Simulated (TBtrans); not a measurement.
# Eigenchannels: three Zr atoms in an Al chain

The transmission of three Zr atoms in an Al chain is taken apart here into eigenchannels, independent ways through the junction (PBE in SIESTA and TBtrans, DZP basis). They are numbered by size at each energy, so that one number can stand for different waves at different energies. Both spins are treated alike.

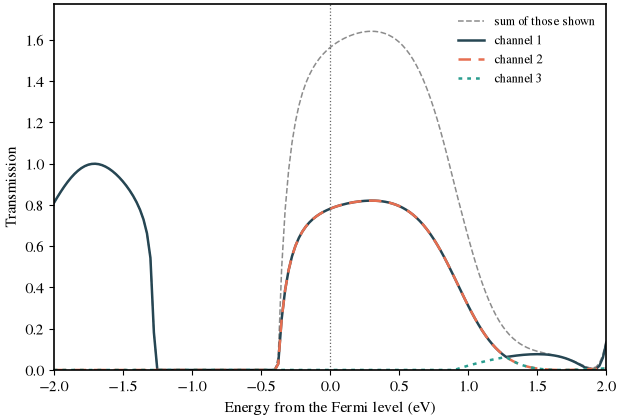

At the Fermi level channel 1, channel 2 and channel 3 pass 0.78, 0.78 and 0.00 of an electron wave for each spin. In this window channel 2 passes more than a tenth only between −0.35 and 1.20 eV. The leads are straight, evenly spaced chains, which a free chain of such atoms needn't be.

Unless a measurement is named, the values are calculated.

Measured cost: 1.2 s on 4 MPI ranks of Arm Neoverse V2, shared host (TBtrans, transmission, PBE, ZrAl4, 15 atoms, k-mesh 1×1×2, basis DZP, transverse mesh 1×1). The earlier runs whose files it reads are not counted.
